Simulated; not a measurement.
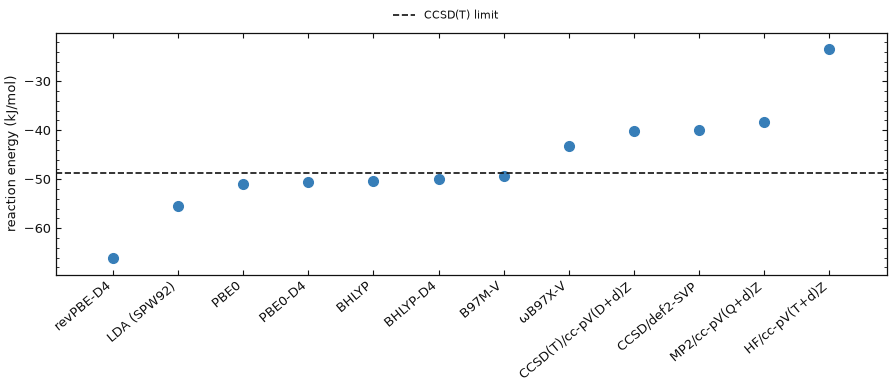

Electronic reaction energy of SiH₄O (O[SiH3]) + H ([H]) [doublet] → SiH₃O (O[SiH2]) [doublet] + H₂ ([H][H]) (SMILES in brackets) at several levels (functionals in def2-TZVPP unless a basis is named), isolated molecules at PBE0-D4 triple-zeta geometries, minima by their frequencies, no zero-point or thermal terms. The line is frozen-core CCSD(T) at the basis limit (MP2 extrapolated from triple and quadruple zeta, plus CCSD(T) less MP2 in a smaller set). No dispersion term is added to PBE0 and BHLYP. The distance of CCSD(T)/cc-pV(D+d)Z, CCSD/def2-SVP and MP2/cc-pV(Q+d)Z to the limit includes basis error.

**What range do the values span, the line included?**

From −66.1 kJ/mol (revPBE-D4) to −23.5 kJ/mol (HF/cc-pV(T+d)Z).

**Which level comes closest to the line (CCSD(T) limit), and which misses most?**

Closest B97M-V (−49.4 kJ/mol), against −48.8 kJ/mol; farthest HF/cc-pV(T+d)Z (−23.5 kJ/mol).
